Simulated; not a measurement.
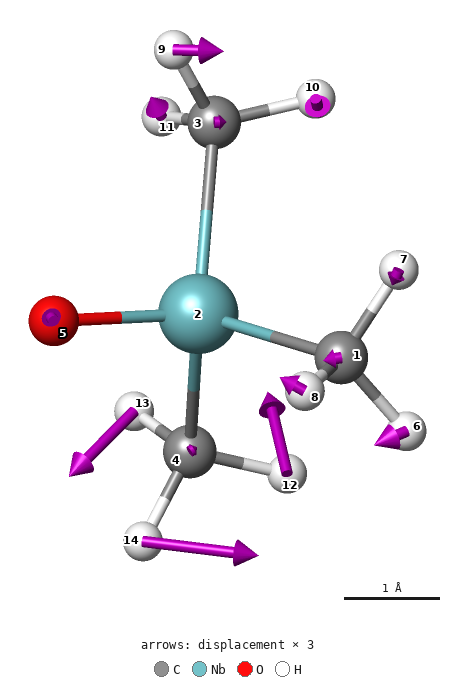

This is a relaxation of C3H9NbO. The starting structure is drawn; purple arrows show the displacements, 3 times their true length. The two geometries are superimposed by the best rigid fit.

Style: ball-and-stick. Shown from a free direction.

The start comes from PBE-D4/def2-SVP.

These are results of RKS PBE0-D4/def2-TZVP, not measurements.

Input
```yaml
crystal:
  periodic: [false, false, false]
  atoms:
    - {symbol: C, position_ang: [-1.748144, 1.159043, -0.019845]}
    - {symbol: Nb, position_ang: [0.194402, 0.275206, -0.337209]}
    - {symbol: C, position_ang: [1.452683, 0.373506, 1.416776]}
    - {symbol: C, position_ang: [0.092221, -1.733194, -1.128615]}
    - {symbol: O, position_ang: [0.993147, 1.201284, -1.530995]}
    - {symbol: H, position_ang: [-2.520764, 0.355803, -0.064929]}
    - {symbol: H, position_ang: [-1.768659, 1.584333, 1.011692]}
    - {symbol: H, position_ang: [-2.027634, 1.960288, -0.731923]}
    - {symbol: H, position_ang: [1.922720, 1.367918, 1.564657]}
    - {symbol: H, position_ang: [0.866029, 0.113347, 2.327350]}
    - {symbol: H, position_ang: [2.272123, -0.373966, 1.308699]}
    - {symbol: H, position_ang: [-0.658119, -2.333574, -0.565376]}
    - {symbol: H, position_ang: [1.085625, -2.223865, -1.013940]}
    - {symbol: H, position_ang: [-0.168530, -1.755430, -2.207543]}
basis:
  gaussian: {orbitals: def2-TZVP}
hamiltonian: {xc: pbe0, dispersion: d4}
relax: {f_tol: 0.005, max_steps: 150}
```

Command:
```bash
dft run in.yaml --threads 4 --pin off --events-out ev --progress --plain --max-ram 11315MiB
```

Atoms of which element are displaced furthest, and by how much?

Answer. Hydrogen: up to 0.42 Å, against 0.07 Å for oxygen.

What did the optimiser do to the structure, and how much energy did it gain?

Answer. The atom that moves furthest after the best rigid fit is H14 (0.42 Å). Largest moves by element: H 0.42 Å, O 0.07 Å, C 0.07 Å, Nb 0.03 Å. Near-neighbour distances that change, for instance: Nb2–O5 1.709 → 1.689 Å, C1–H8 1.108 → 1.090 Å, C3–H10 1.114 → 1.097 Å, C1–H6 1.115 → 1.099 Å. Bond angles that change, for instance: Nb2–C4–H14 112.7° → 110.4°, Nb2–C4–H13 109.2° → 111.4°. Among other motions, groups turn about Nb2–C4 by about 25°. After 20 accepted moves (27 points after the start) the energy has fallen by 1.33 kcal/mol. The largest force component goes from 0.78 to 0.0021 eV/Å. The line search rejected the trial steps at points 9, 10, 13, 16, 22, 25, 26 of the run, counted from 0. The forces were under the threshold at step 4 (counted from 0), but the run went on from there. Cost: 2 min on 4 threads of Arm Neoverse V1, with other jobs on the host.
